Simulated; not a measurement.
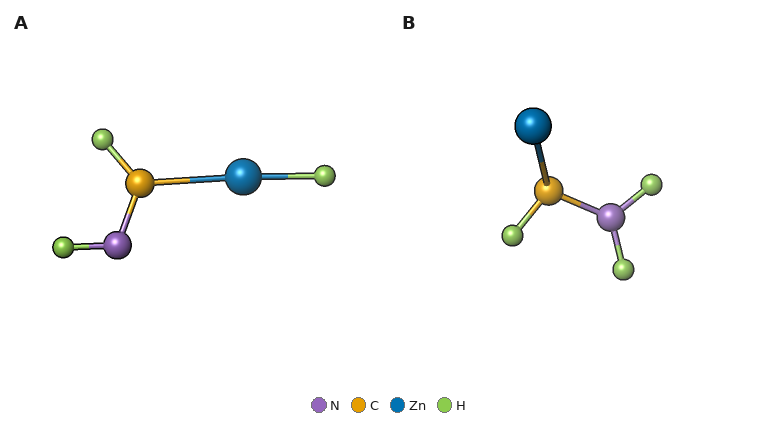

2 stationary structures of one formula. Geometries: PBE0-D4/def2-TZVP. Electronic energies: RHF-CCSD(T) (frozen core) with 3s3p of Cu, Zn/def2-TZVPP, without zero-point energy. No frequency run is at hand to confirm each as a minimum.

**Which structure is the most stable?**

A is lowest (Cs); B lies 86.0 kJ/mol above it (C1).

Of two timed runs behind this (inputs of 6 atoms), the shorter took 44 s of wall time and the longer 48 s, on 2 threads of Arm Neoverse V1. The hosts were shared, so the times are rough. The program was a development build.
